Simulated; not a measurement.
# Re3B2: a trial structure relaxed, part 2 of 4

Aim: relax Re3B2 from this start, A-type sesquioxide type (P-3m1, No. 164), and see where it ends.

DFT PBE, scalar-relativistic, plane waves, PAW. Earlier steps stand in the parts before.

## Step 3: Rough relaxation on the coarse mesh

Input file input.yaml:

```yaml
crystal:
  lattice:
    - [3.4385270328, 0.0, 0.0]
    - [-1.7192635164, 2.977851762, 0.0]
    - [0.0, 0.0, 5.3497895206]
  atoms:
    - { symbol: Re, position: [0.0, 0.0, 0.0] }
    - { symbol: Re, position: [0.3333333333, 0.6666666667, 0.645] }
    - { symbol: Re, position: [0.6666666667, 0.3333333333, 0.355] }
    - { symbol: B, position: [0.3333333333, 0.6666666667, 0.245] }
    - { symbol: B, position: [0.6666666667, 0.3333333333, 0.755] }
basis:
  ecutwfc: 420
kpoints:
  mp_grid: { grid: [6, 6, 4] }
hamiltonian:
  xc: pbe
scf:
  occupations: { method: gaussian, width: 0.1 }
  lower_state_search: "off"
output:
  forces: true
  stress: true
  eigenvalues: true
relax:
  adjacent_minimum: "off"
  f_tol: 0.04
  max_steps: 70
  cell: { stress_tol: 0.4 }
```

Started as:

```
$ dft run input.yaml --threads 1 --pin off --max-ram 2560MiB --backend cpu --events-out ev --progress --plain --runs-dir out
```

The log of the run:

```text
Warning: RAYON_NUM_THREADS=1 ignored (pool sized by the plan → 1); use --threads N
Engine: dft, x86_64-unknown-linux-gnu
Pseudopotentials: kind: paw
Pseudopotential: Re, paw, valence charge 15, recommended cutoff 420 eV (normal), Re.paw
Pseudopotential: B, paw, valence charge 3, recommended cutoff 420 eV (normal), B.paw
Functional definition: PBE
  parameter kappa = 0.804
  parameter beta = 0.06672455060314922
  exchange = pbe_x(kappa = kappa, mu = beta*pi^2/3)
  correlation = pbe_c(beta = beta)
Crystal: 5 atoms, lattice volume = 54.779 Å³
Basis set: ecut = 420 eV, 1085 PW (Γ), exchange–correlation on 48×48×72 points (8 copies of the dense FFT grid, shifted against one another)
Bands: 31, of which v1, the nominal top of the filled ones, is band 26 counted from 1 (25 counted from 0)
Symmetry: 12 space group operations
Space group: P-3m1 (ITA 164), of the structure as read, at distance tolerance 3.8e-5 Å
k-points: 24 of 144
Non-local potential: Re, projectors of the file, l = 0: 3, l = 1: 2, l = 2: 2, l = 3: 1
Non-local potential: B, projectors of the file, l = 0: 2, l = 1: 2, l = 2: 1
PAW form: soft (Blöchl's): semilocal exchange-correlation on the pseudo side does not see the compensation charge
PAW one-centre angular grid: Re, 590 points (default); XC on 64 Gauss nodes
PAW one-centre angular grid: B, 110 points (default); XC on 64 Gauss nodes
Initial density: superposition of atomic densities (neutral atoms: chi_scale 0, normalization atom), corrected by the library's trained network
Initial wavefunctions: pseudopotential atomic-orbital guess
Functional: x = pbe(κ = 0.804, μ = 0.2195149727645171), c = pbe(β = 0.06672455060314922)
SCF iter   1: F=—  HF=-32913.456704 eV  |F-HF|=—  |Δ(HF+E_count)|=         —  Δρ=8.52e-3  dr2=3.37e-2  ethr=1.77e-3  ⟨swp⟩=5.6  Hψ=2927  notcnv=0
preconditioner: auto → Kerker (q_TF=auto, 2.696 Å⁻¹)  [metal: Δε(μ)=0.013 eV  Ē_g=6.879 eV  σ=0.100 eV  W_gap=0.07  n_scr=22 (ndim 8)  ℏωp=26.1 eV  f_vac=0.000  D(μ)=4.42/eV (n_scr^D=42)]
SCF iter   2: F=—  HF=-32913.450565 eV  |F-HF|=—  |Δ(HF+E_count)|=   6.14e-3  Δρ=4.50e-3  dr2=1.00e-2  ethr=6.62e-5  ⟨swp⟩=1.1  Hψ=939  notcnv=0
SCF iter   3: F=—  HF=-32913.448120 eV  |F-HF|=—  |Δ(HF+E_count)|=   2.44e-3  Δρ=7.26e-4  dr2=3.50e-4  ethr=1.97e-5  ⟨swp⟩=2.0  Hψ=1050  notcnv=0
SCF iter   4: F=—  HF=-32913.448044 eV  |F-HF|=—  |Δ(HF+E_count)|=   7.66e-5  Δρ=1.48e-4  dr2=1.17e-5  ethr=6.87e-7  ⟨swp⟩=2.0  Hψ=1037  notcnv=0
SCF iter   5: F=—  HF=-32913.448058 eV  |F-HF|=—  |Δ(HF+E_count)|=   1.45e-5  Δρ=3.85e-5  dr2=1.31e-6  ethr=2.29e-8  ⟨swp⟩=2.4  Hψ=1155  notcnv=0
SCF iter   6: F=-32913.448058 eV  HF=-32913.448058 eV  |F-HF|=3.76e-8  |Δ(HF+E_count)|=   1.33e-8  Δρ=9.26e-6  dr2=7.67e-8  ethr=1.96e-10  ⟨swp⟩=4.5  Hψ=3145  notcnv=0
SCF 1 converged in 6 iterations: F = -32913.448058 eV  dr2 = 7.67e-8
relax step   1: F+E_penalty+E_count = -32913.44805805 eV  Δ(F+E_penalty+E_count) = +0.000e0 eV  max|allowed force component| = 2.158e0 eV/Å  Δτ_max = 0.0000 Å  P = +46.321 GPa  Ω = 54.779 Å³  (6 SCF iters, dr2 threshold 1.00e-7 eV, accepted)
Crystal: 5 atoms, lattice volume = 62.117 Å³
Basis set: ecut = 420 eV, 1201 PW (Γ), exchange–correlation on 48×48×72 points (8 copies of the dense FFT grid, shifted against one another)
Initial density: handed on by an earlier stage of this run
Initial wavefunctions: those handed on with the density
iter 1 solved again at ethr=3.04e-3 eV; its pass at ethr=3.10e-3 eV (dr2=1.55e0 eV) is discarded
SCF iter   1: F=—  HF=-32914.590129 eV  |F-HF|=—  |Δ(HF+E_count)|=         —  Δρ=3.03e-2  dr2=1.56e0  ethr=3.04e-3  ⟨swp⟩=1.0  Hψ=3570  notcnv=0
preconditioner: auto → Kerker (q_TF=auto, 2.640 Å⁻¹)  [metal: Δε(μ)=0.038 eV  Ē_g=5.927 eV  σ=0.100 eV  W_gap=0.21  n_scr=22 (ndim 8)  ℏωp=24.5 eV  f_vac=0.000  D(μ)=4.35/eV (n_scr^D=42)]
SCF iter   2: F=—  HF=-32914.455745 eV  |F-HF|=—  |Δ(HF+E_count)|=   1.34e-1  Δρ=1.53e-2  dr2=4.37e-1  ethr=3.04e-3  ⟨swp⟩=1.0  Hψ=744  notcnv=0
SCF iter   3: F=—  HF=-32914.401442 eV  |F-HF|=—  |Δ(HF+E_count)|=   5.43e-2  Δρ=2.50e-3  dr2=6.71e-3  ethr=8.58e-4  ⟨swp⟩=2.2  Hψ=951  notcnv=0
SCF iter   4: F=—  HF=-32914.399861 eV  |F-HF|=—  |Δ(HF+E_count)|=   1.58e-3  Δρ=5.09e-4  dr2=1.55e-4  ethr=1.31e-5  ⟨swp⟩=2.1  Hψ=1177  notcnv=0
SCF iter   5: F=—  HF=-32914.399889 eV  |F-HF|=—  |Δ(HF+E_count)|=   2.76e-5  Δρ=1.48e-4  dr2=2.26e-5  ethr=3.03e-7  ⟨swp⟩=2.5  Hψ=1076  notcnv=0
SCF iter   6: F=—  HF=-32914.399890 eV  |F-HF|=—  |Δ(HF+E_count)|=   7.96e-7  Δρ=4.25e-5  dr2=2.30e-6  ethr=4.42e-8  ⟨swp⟩=1.5  Hψ=785  notcnv=0
SCF iter   7: F=-32914.399890 eV  HF=-32914.399890 eV  |F-HF|=7.91e-8  |Δ(HF+E_count)|=   8.56e-8  Δρ=1.08e-5  dr2=1.36e-7  ethr=9.80e-10  ⟨swp⟩=5.6  Hψ=2834  notcnv=0
the search or the solves at the SCF's close seem to have found levels that the self-consistency loop had missed (the run counts 1). By its estimate they hold under 1e-12 electrons; where the run keeps them, the occupations were computed again with them
SCF 2 converged in 7 iterations: F = -32914.399890 eV  dr2 = 1.36e-7
relax step   2: F+E_penalty+E_count = -32914.39988965 eV  Δ(F+E_penalty+E_count) = -9.518e-1 eV  max|allowed force component| = 6.110e-1 eV/Å  Δτ_max = 0.0295 Å  P = -3.329 GPa  Ω = 62.117 Å³  energy of the carried Pulay correction = -9.957e-3 eV  (7 SCF iters, dr2 threshold 5.00e-7 eV, accepted)
Crystal: 5 atoms, lattice volume = 61.293 Å³
Basis set: ecut = 420 eV, 1153 PW (Γ), exchange–correlation on 48×48×72 points (8 copies of the dense FFT grid, shifted against one another)
iter 1 solved again at ethr=1.54e-4 eV; its pass at ethr=3.10e-3 eV (dr2=7.87e-2 eV) is discarded
SCF iter   1: F=—  HF=-32914.449174 eV  |F-HF|=—  |Δ(HF+E_count)|=         —  Δρ=6.02e-3  dr2=7.84e-2  ethr=1.54e-4  ⟨swp⟩=1.0  Hψ=3355  notcnv=0
preconditioner: auto → Kerker (q_TF=auto, 2.646 Å⁻¹)  [metal: Δε(μ)=0.041 eV  Ē_g=6.070 eV  σ=0.100 eV  W_gap=0.23  n_scr=22 (ndim 8)  ℏωp=24.6 eV  f_vac=0.000  D(μ)=4.65/eV (n_scr^D=54)]
SCF iter   2: F=—  HF=-32914.444916 eV  |F-HF|=—  |Δ(HF+E_count)|=   4.26e-3  Δρ=3.23e-3  dr2=2.57e-2  ethr=1.54e-4  ⟨swp⟩=1.0  Hψ=744  notcnv=0
SCF iter   3: F=—  HF=-32914.442566 eV  |F-HF|=—  |Δ(HF+E_count)|=   2.35e-3  Δρ=4.71e-4  dr2=2.81e-4  ethr=5.03e-5  ⟨swp⟩=1.0  Hψ=745  notcnv=0
SCF iter   4: F=—  HF=-32914.442480 eV  |F-HF|=—  |Δ(HF+E_count)|=   8.57e-5  Δρ=8.81e-5  dr2=9.85e-6  ethr=5.52e-7  ⟨swp⟩=2.0  Hψ=995  notcnv=0
SCF iter   5: F=—  HF=-32914.442479 eV  |F-HF|=—  |Δ(HF+E_count)|=   1.72e-6  Δρ=2.76e-5  dr2=7.11e-7  ethr=1.93e-8  ⟨swp⟩=2.0  Hψ=1022  notcnv=0
SCF iter   6: F=-32914.442479 eV  HF=-32914.442479 eV  |F-HF|=1.00e-8  |Δ(HF+E_count)|=   1.13e-7  Δρ=6.88e-6  dr2=3.85e-8  ethr=9.80e-10  ⟨swp⟩=4.9  Hψ=2684  notcnv=0
SCF 3 converged in 6 iterations: F = -32914.442479 eV  dr2 = 3.85e-8
relax step   3: F+E_penalty+E_count = -32914.44247859 eV  Δ(F+E_penalty+E_count) = -4.259e-2 eV  max|allowed force component| = 3.796e-1 eV/Å  Δτ_max = 0.0319 Å  P = -0.557 GPa  Ω = 61.293 Å³  energy of the carried Pulay correction = -8.902e-3 eV  (6 SCF iters, dr2 threshold 5.00e-7 eV, accepted)
Crystal: 5 atoms, lattice volume = 60.822 Å³
iter 1 solved again at ethr=1.56e-4 eV; its pass at ethr=3.10e-3 eV (dr2=7.94e-2 eV) is discarded
SCF iter   1: F=—  HF=-32914.466814 eV  |F-HF|=—  |Δ(HF+E_count)|=         —  Δρ=6.30e-3  dr2=7.77e-2  ethr=1.56e-4  ⟨swp⟩=1.0  Hψ=2818  notcnv=0
preconditioner: auto → Kerker (q_TF=auto, 2.649 Å⁻¹)  [metal: Δε(μ)=0.024 eV  Ē_g=6.102 eV  σ=0.100 eV  W_gap=0.13  n_scr=22 (ndim 8)  ℏωp=24.7 eV  f_vac=0.000  D(μ)=4.94/eV (n_scr^D=54)]
SCF iter   2: F=—  HF=-32914.462532 eV  |F-HF|=—  |Δ(HF+E_count)|=   4.28e-3  Δρ=3.38e-3  dr2=2.51e-2  ethr=1.52e-4  ⟨swp⟩=1.0  Hψ=744  notcnv=0
SCF iter   3: F=—  HF=-32914.460182 eV  |F-HF|=—  |Δ(HF+E_count)|=   2.35e-3  Δρ=4.79e-4  dr2=2.10e-4  ethr=4.92e-5  ⟨swp⟩=1.0  Hψ=745  notcnv=0
SCF iter   4: F=—  HF=-32914.460110 eV  |F-HF|=—  |Δ(HF+E_count)|=   7.17e-5  Δρ=7.94e-5  dr2=7.96e-6  ethr=4.11e-7  ⟨swp⟩=2.0  Hψ=1032  notcnv=0
iter 5 did not close the SCF: its close was put off for the readings that it lacked (scf_convergence_deferred on its scf_iter line)
SCF iter   5: F=-32914.460109 eV  HF=-32914.460109 eV  |F-HF|=2.16e-7  |Δ(HF+E_count)|=   1.16e-6  Δρ=2.46e-5  dr2=4.47e-7  ethr=1.56e-8  ⟨swp⟩=2.0  Hψ=1035  notcnv=0
SCF iter   6: F=-32914.460109 eV  HF=-32914.460109 eV  |F-HF|=1.63e-8  |Δ(HF+E_count)|=   7.85e-8  Δρ=6.01e-6  dr2=3.45e-8  ethr=8.77e-10  ⟨swp⟩=2.6  Hψ=2576  notcnv=0
SCF 4 converged in 6 iterations: F = -32914.460109 eV  dr2 = 3.45e-8
relax step   4: F+E_penalty+E_count = -32914.46010870 eV  Δ(F+E_penalty+E_count) = -1.763e-2 eV  max|allowed force component| = 8.196e-2 eV/Å  Δτ_max = 0.0357 Å  P = +0.749 GPa  Ω = 60.822 Å³  energy of the carried Pulay correction = -8.290e-3 eV  (6 SCF iters, dr2 threshold 5.00e-7 eV, accepted)
Crystal: 5 atoms, lattice volume = 60.985 Å³
iter 1 solved again at ethr=3.28e-6 eV; its pass at ethr=3.10e-3 eV (dr2=1.67e-3 eV) is discarded
SCF iter   1: F=—  HF=-32914.462877 eV  |F-HF|=—  |Δ(HF+E_count)|=         —  Δρ=2.21e-3  dr2=1.72e-3  ethr=3.28e-6  ⟨swp⟩=1.9  Hψ=3417  notcnv=0
preconditioner: auto → Kerker (q_TF=auto, 2.648 Å⁻¹)  [metal: Δε(μ)=0.017 eV  Ē_g=6.086 eV  σ=0.100 eV  W_gap=0.09  n_scr=22 (ndim 8)  ℏωp=24.7 eV  f_vac=0.000  D(μ)=5.30/eV (n_scr^D=66)]
SCF iter   2: F=—  HF=-32914.462624 eV  |F-HF|=—  |Δ(HF+E_count)|=   2.53e-4  Δρ=1.22e-3  dr2=6.05e-4  ethr=3.28e-6  ⟨swp⟩=1.0  Hψ=746  notcnv=0
SCF iter   3: F=—  HF=-32914.462503 eV  |F-HF|=—  |Δ(HF+E_count)|=   1.21e-4  Δρ=1.25e-4  dr2=1.82e-5  ethr=1.19e-6  ⟨swp⟩=2.2  Hψ=1008  notcnv=0
SCF iter   4: F=—  HF=-32914.462492 eV  |F-HF|=—  |Δ(HF+E_count)|=   1.11e-5  Δρ=3.68e-5  dr2=1.22e-6  ethr=3.58e-8  ⟨swp⟩=2.1  Hψ=1002  notcnv=0
iter 5 did not close the SCF: its close was put off for the readings that it lacked (scf_convergence_deferred on its scf_iter line)
SCF iter   5: F=-32914.462492 eV  HF=-32914.462492 eV  |F-HF|=2.64e-8  |Δ(HF+E_count)|=   1.73e-7  Δρ=9.52e-6  dr2=8.52e-8  ethr=2.40e-9  ⟨swp⟩=2.1  Hψ=981  notcnv=0
SCF iter   6: F=-32914.462492 eV  HF=-32914.462492 eV  |F-HF|=1.65e-9  |Δ(HF+E_count)|=   3.20e-9  Δρ=2.35e-6  dr2=4.26e-9  ethr=1.67e-10  ⟨swp⟩=2.0  Hψ=2227  notcnv=0
SCF 5 converged in 6 iterations: F = -32914.462492 eV  dr2 = 4.26e-9
relax step   5: F+E_penalty+E_count = -32914.46249153 eV  Δ(F+E_penalty+E_count) = -2.383e-3 eV  max|allowed force component| = 2.500e-2 eV/Å  Δτ_max = 0.0104 Å  P = -0.118 GPa  Ω = 60.985 Å³  energy of the carried Pulay correction = -8.503e-3 eV  (6 SCF iters, dr2 threshold 5.00e-7 eV, accepted)
Basis set: ecut = 420 eV, 1153 PW (Γ), exchange–correlation on 48×48×80 points (8 copies of the dense FFT grid, shifted against one another)
Initial wavefunctions: pseudopotential atomic-orbital guess (no wavefunctions were taken with the density)
iter 1 solved again at ethr=1.35e-7 eV; its pass at ethr=3.10e-3 eV (dr2=6.88e-5 eV) is discarded
SCF iter   1: F=—  HF=-32914.472230 eV  |F-HF|=—  |Δ(HF+E_count)|=         —  Δρ=3.76e-4  dr2=1.15e-5  ethr=1.35e-7  ⟨swp⟩=3.8  Hψ=4746  notcnv=0
preconditioner: auto → Kerker (q_TF=auto, 2.648 Å⁻¹)  [metal: Δε(μ)=0.016 eV  Ē_g=6.088 eV  σ=0.100 eV  W_gap=0.09  n_scr=22 (ndim 8)  ℏωp=24.7 eV  f_vac=0.000  D(μ)=5.30/eV (n_scr^D=66)]
SCF iter   2: F=—  HF=-32914.472241 eV  |F-HF|=—  |Δ(HF+E_count)|=   1.10e-5  Δρ=1.98e-4  dr2=2.92e-6  ethr=2.26e-8  ⟨swp⟩=2.1  Hψ=1336  notcnv=0
SCF iter   3: F=—  HF=-32914.472249 eV  |F-HF|=—  |Δ(HF+E_count)|=   8.76e-6  Δρ=1.24e-5  dr2=2.51e-8  ethr=5.73e-9  ⟨swp⟩=2.0  Hψ=1336  notcnv=0
iter 4 did not close the SCF: its close was put off for the readings that it lacked (scf_convergence_deferred on its scf_iter line)
SCF iter   4: F=-32914.472249 eV  HF=-32914.472249 eV  |F-HF|=2.40e-10  |Δ(HF+E_count)|=   2.36e-8  Δρ=1.50e-6  dr2=8.92e-10  ethr=4.92e-11  ⟨swp⟩=2.0  Hψ=1062  notcnv=0
iter 5 did not close the SCF: its close was put off for the readings that it lacked (scf_convergence_deferred on its scf_iter line)
SCF iter   5: F=-32914.472249 eV  HF=-32914.472249 eV  |F-HF|=7.28e-12  |Δ(HF+E_count)|=  1.31e-10  Δρ=1.97e-7  dr2=3.09e-11  ethr=1.75e-12  ⟨swp⟩=2.0  Hψ=1010  notcnv=0
SCF iter   6: F=-32914.472249 eV  HF=-32914.472249 eV  |F-HF|=7.28e-12  |Δ(HF+E_count)|=  7.28e-12  Δρ=5.90e-8  dr2=3.71e-12  ethr=1.00e-12  ⟨swp⟩=2.0  Hψ=1819  notcnv=0
SCF 6 converged in 6 iterations: F = -32914.472249 eV  dr2 = 3.71e-12
relax step   6: F+E_penalty+E_count = -32914.47224939 eV  Δ(F+E_penalty+E_count) = -9.758e-3 eV  max|allowed force component| = 2.599e-2 eV/Å  Δτ_max = 0.0000 Å  P = -0.034 GPa  Ω = 60.985 Å³  stress off target by 1.08e-1 GPa  SCF on the basis re-selected at this cell (its energy is not comparable with the rows above)  (6 SCF iters)
basis re-selected at this cell: Δ(F+E_penalty+E_count) = -9.758e-3 eV, ΔP = +0.084 GPa vs the last step (what re-selecting the basis moved, of the pressure what is left beyond the Pulay correction that the steps carried, after the strain that the cell walked since its last selection, with what the two solves' SCF thresholds leave and, on support functions, any second-order correction that the steps lacked; it is no measure of the basis error at this ecutwfc). The dense FFT grid was sized anew with the basis: this SCF ran on 24×24×40 points, the steps before it on 24×24×36, so part of this shift can come from that change (see relax.cell in the input reference). This SCF's stress stands 1.08e-1 GPa from its target on what of the cell is left free (relax.cell.stress_tol is 4.00e-1 GPa) and its largest allowed force component is 2.60e-2 eV/Å (relax.f_tol is 4.00e-2 eV/Å): within both
SCF converged after 6 iterations
Free energy (F): -32914.472249 eV
Harris-Foulkes:  -32914.472249 eV  (|F-HF|=7.28e-12)
Internal energy: -32914.445758 eV  (E = F + TS)
E sigma→0 (E₀):  -32914.459004 eV
Entropy (-TS):   -0.026492 eV (-5.298 meV/atom)
Fermi energy:    20.021411 eV
--- Per-component energies (eV) ---
  E_band       = -337.665036
  E_kinetic    = 1719.694996
  E_local      = -2894.422655  (includes V_loc(G=0)·N_el)
  E_nonlocal   = 171.544656
  E_hartree    = 1044.027184
  E_xc         = -1274.659684
  E_vxc        = -986.669704  (∫ρ·V_xc dr)
  E_paw        = -26134.818960  (= ΣΔE_a)
  E_vpaw       = -435.866481  (= ΣTr[D̂ρ^β])
  E_aug_tail   = -0.000225  (compensation charges beyond the density's cutoff)
  E_ewald      = -5545.811069
  E_smearing   = -0.026492  (= −TS)
  E_closure    = 0.000000  (closes the sum)
  Σ components = -32914.472249   (vs F -32914.472249, Δ=0.00e0)
--- Forces (eV/Å), atoms counted from 1 ---
  atom   1  Re     0.00000000     0.00000000     0.00000000
  atom   2  Re    -0.00000000     0.00000000     0.02599155
  atom   3  Re     0.00000000    -0.00000000    -0.02599155
  atom   4  B      0.00000000     0.00000000    -0.01687538
  atom   5  B      0.00000000    -0.00000000     0.01687538
  max |Σ_I F_I| component: 5.55e-17 eV/Å
--- Stress (GPa, compression-positive) ---
       -0.104636      -0.000000      -0.000000
       -0.000000      -0.104636      -0.000000
       -0.000000      -0.000000       0.107750
  P = ⅓ Tr σ = -0.0338 GPa (-0.338 kbar)
--- Band table (eV; the first three rows and the last of 24) ---
  k-point 0: bands = ["-60.3578", "-60.1837", "-60.0884", "-22.3809", "-22.3479", "-22.2546", "-22.2546", "-22.2293", "-22.2293", "-21.8774", "-21.8774", "-21.7983", "8.0487", "11.1844", "13.1899", "14.6554", "14.6554", "14.9270", "14.9270", "15.6552", "15.6552", "17.1947", "19.1864", "20.1464", "20.1464", "20.9310", "20.9310", "21.0199", "21.0199", "21.5201", "23.4981"]
  k-point 1: bands = ["-60.3569", "-60.1861", "-60.0869", "-22.4839", "-22.2988", "-22.2988", "-22.1992", "-22.1729", "-22.1729", "-21.8897", "-21.8897", "-21.8450", "8.4194", "10.6639", "12.8372", "14.1736", "14.1736", "15.2831", "15.2831", "16.4003", "16.4003", "17.8926", "18.6656", "18.6656", "19.2091", "20.1745", "20.1745", "20.8287", "22.7361", "22.7361", "24.1157"]
  k-point 2: bands = ["-60.3561", "-60.1884", "-60.0854", "-22.5263", "-22.3193", "-22.3193", "-22.1383", "-22.1383", "-22.0789", "-21.9238", "-21.9040", "-21.9040", "9.3285", "9.5516", "12.6461", "13.9298", "13.9298", "15.6572", "15.6572", "17.0591", "17.0591", "18.0346", "18.0346", "18.8704", "19.0077", "19.1499", "19.1499", "19.9979", "23.9141", "23.9141", "25.3450"]
  k-point 23: bands = ["-60.3510", "-60.1362", "-60.1362", "-22.5306", "-22.5306", "-22.4976", "-22.1550", "-22.1550", "-22.0740", "-21.8767", "-21.8492", "-21.8492", "11.7468", "11.7468", "13.9409", "13.9409", "14.0840", "15.9151", "15.9864", "15.9864", "16.1284", "17.2125", "17.2125", "18.1747", "19.0166", "20.8404", "20.9096", "20.9096", "21.8694", "21.8694", "23.9387"]
--- Relaxed structure (5 steps of the walk, 5 accepted, 1 SCFs on fresh bases) ---
  F+E_penalty+E_count = -32914.47224939 eV   max|allowed force component| = 2.599e-2 eV/Å   (the final SCF, on the basis selected at the relaxed cell)
  cell:  # Å, volume = 60.9852 Å³
    - [3.555010016836841, -5.6089501835192744e-33, 3.3243405048160737e-17]
    - [-1.7775050084184205, 3.0787289852888495, -1.662170252408037e-17]
    - [5.1721338311253873e-17, 2.102526505181345e-33, 5.572011323552337]
  atoms:
    - { symbol: Re, position: [4.74947178976013e-35, -3.08284857741658e-34, 2.594081085690641e-19] }
    - { symbol: Re, position: [0.3333333333333333, 0.6666666666666666, 0.6490519601360355] }
    - { symbol: Re, position: [0.6666666666666666, 0.3333333333333333, 0.3509480398639648] }
    - { symbol: B, position: [0.3333333333333333, 0.6666666666666666, 0.2284788231798502] }
    - { symbol: B, position: [0.6666666666666666, 0.3333333333333333, 0.7715211768201501] }
```

Run time: 7 s. Hardware: 1 thread of Intel Xeon 6975P-C (Granite Rapids), shared host; peak memory 0.41 GiB.

Step by step:

```csv
step,E - E(step 1) (eV/cell),largest force component (eV/Å),pressure (GPa),volume (Å³)
1,0.0000,2.1578,46.32,54.78
2,-0.9518,0.6110,-3.33,62.12
3,-0.9944,0.3796,-0.56,61.29
4,-1.0121,0.0820,0.75,60.82
5,-1.0144,0.0250,-0.12,60.99
6,-1.0242,0.0260,-0.03,60.99
```

Step 1 is the start. Step 6 repeats the geometry before it on a plane-wave basis chosen anew for that cell, so its energy need not be comparable with the rows above.

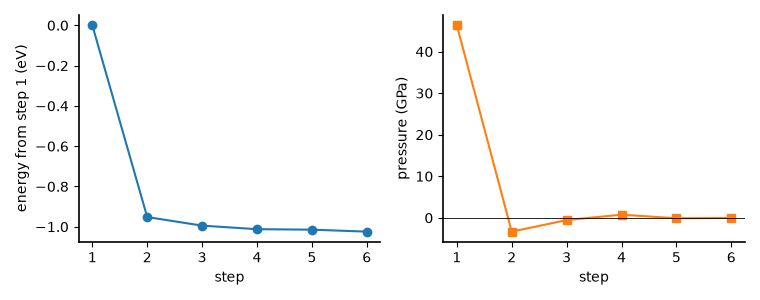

Energy and pressure along the relaxation.

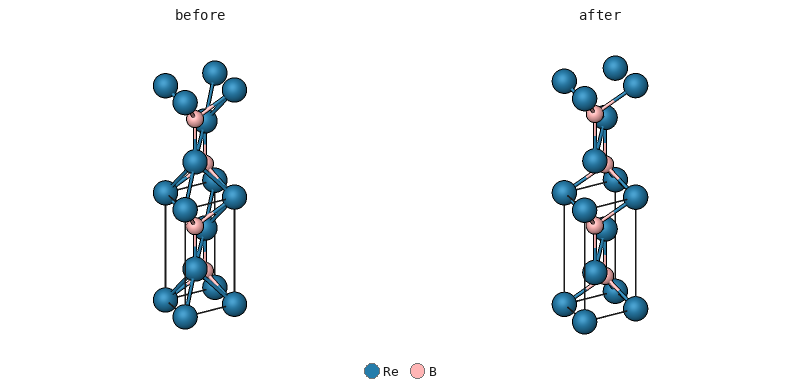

Before and after, at one scale.

|  | before | after | change |
| --- | --- | --- | --- |
| a (Å) | 3.439 | 3.555 | +3.4 % |
| b (Å) | 3.439 | 3.555 | +3.4 % |
| c (Å) | 5.350 | 5.572 | +4.2 % |
| volume (Å³/atom) | 10.96 | 12.20 | +11.3 % |
| shortest distance (Å) | 2.071 | 2.163 | +4.5 % |
| space group (0.01 Å) | P-3m1 | P-3m1 | same |

The run keeps the 12 symmetry operations of the start, so it could not have lowered the symmetry.

(Part 2 of 4 ends here.)
